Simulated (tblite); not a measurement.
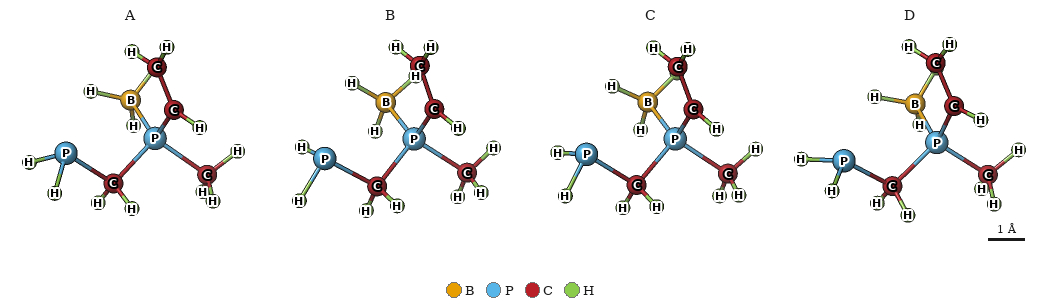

4 geometries from one relaxation of C₄H₁₃BP₂, in shuffled order. A ball-and-stick model, seen at a tilt.

Method: GFN2-xTB geometry optimisation, gas phase (tblite). 

### Order the frames from highest to lowest energy.

D, A, C, B. They are steps 0, 22, 46, 91, at +125.9 kJ/mol, +11.0 kJ/mol, +3.18 kJ/mol relative to the last. The atom that moves furthest after the best rigid fit is an H atom (1.10 Å). By element the largest moves are H 1.10 Å, B 0.28 Å, C 0.25 Å, P 0.15 Å. Some distances before and after: H–P 1.477 → 1.389 Å, C–P 1.809 → 1.851 Å, C–H 1.126 → 1.093 Å, C–P 1.782 → 1.813 Å. Among the angles between lasting bonds that change: C–P–H 112.0° → 95.0°, H–P–H 106.4° → 92.4°, C–P–C 113.7° → 100.9°. Groups turn about B–P by about 25°. The energy falls by 125.9 kJ/mol in 91 geometry steps.

The GFN2-xTB geometry optimisation behind this (20 atoms in its input) took 0.76 s on one thread of Arm Neoverse V1, with a peak memory of 0.18 GiB. The host was shared with other jobs, which can slow a run.
